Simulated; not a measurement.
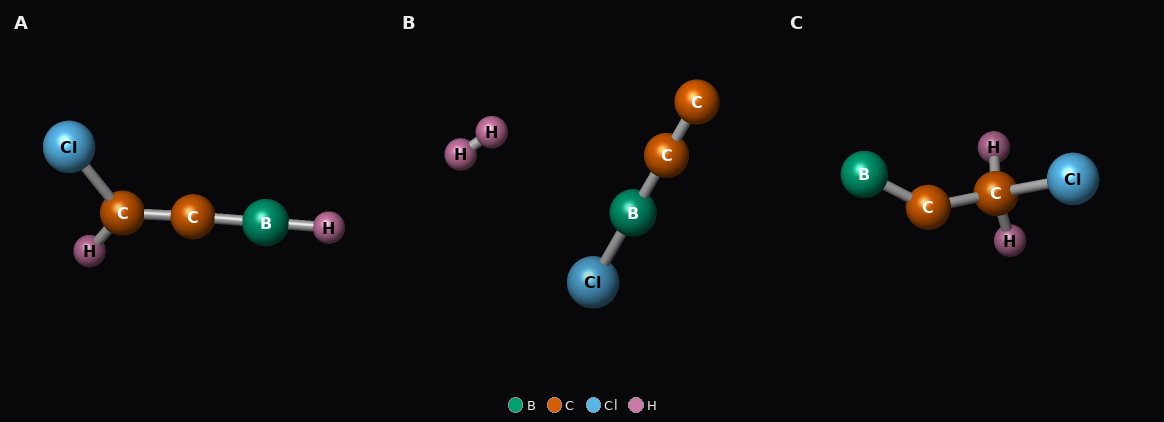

3 stationary structures of one formula. Geometries: PBE0-D4/def2-TZVP. Electronic energies: RHF-CCSD(T) (frozen core)/def2-TZVPP, without zero-point energy. No frequency run is at hand to confirm each as a minimum.

Which structure is the most stable?

Answer. A is lowest (Cs); B lies 1.103 eV above it (Cs), C lies 3.245 eV above it (C1).

Timing: 3 timed runs behind this (CCSD(T)/def2-TZVPP; inputs of 6 atoms) took 26 to 64 s of wall time each, on 2 threads of Arm Neoverse V2. The hosts were shared with other jobs. The program was a development build.
